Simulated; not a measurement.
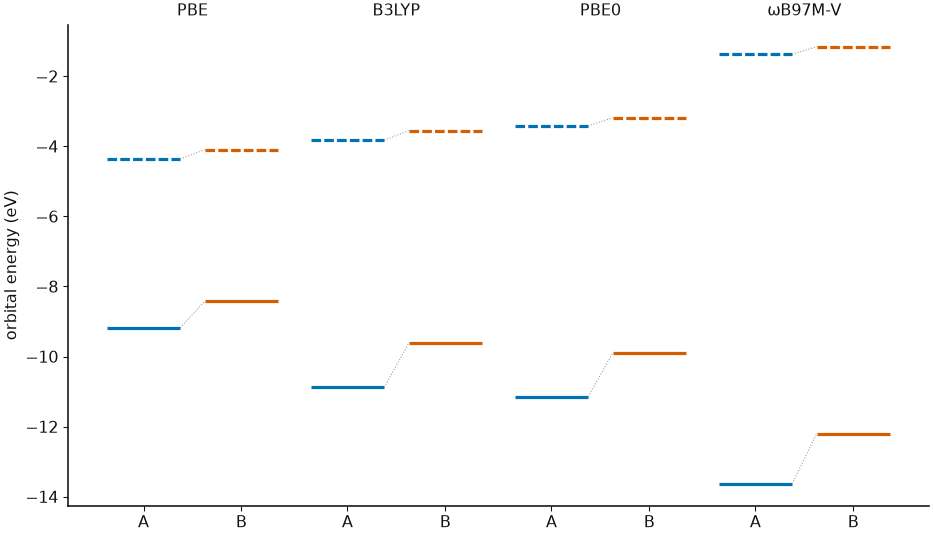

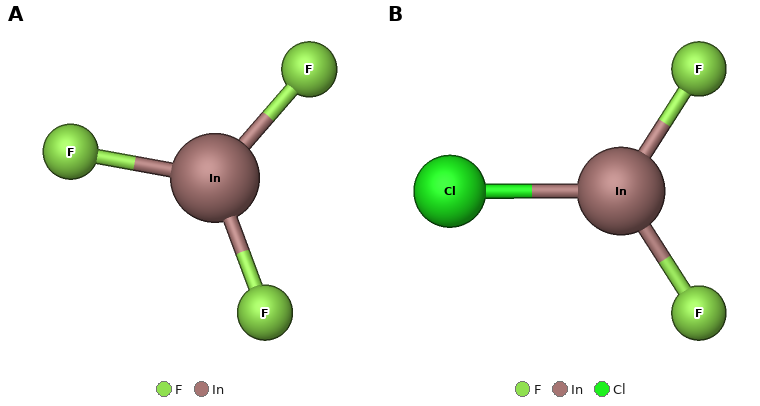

One change: A, InF₃ (SMILES [F][In]([F])[F]), becomes B, InClF₂ (SMILES [F][In]([F])[Cl]). F on In is replaced by Cl. HOMO (solid) and LUMO (dashed) computed in def2-TZVPP at PBE0-D4/def2-TZVP geometries, both minima by their frequencies, gas phase.

### What does the change do to HOMO and LUMO?

PBE: the HOMO rises by 0.76 eV, the LUMO rises by 0.26 eV, and the separation goes from 4.82 to 4.32 eV. B3LYP: the HOMO rises by 1.25 eV, the LUMO rises by 0.28 eV, and the separation goes from 7.05 to 6.07 eV. PBE0: the HOMO rises by 1.24 eV, the LUMO rises by 0.23 eV, and the separation goes from 7.73 to 6.72 eV. ωB97M-V: the HOMO rises by 1.43 eV, the LUMO rises by 0.21 eV, and the separation goes from 12.26 to 11.04 eV.

### Do the functionals agree on the effect?

They agree on the direction for both levels; the HOMO shift lies between 0.76 and 1.43 eV and the LUMO shift between 0.21 and 0.28 eV, while the separations themselves differ by up to 7.4 eV between functionals.

Known limits of this run: core potentials past krypton; spin-orbit coupling is left out, and with In it can shift these values.
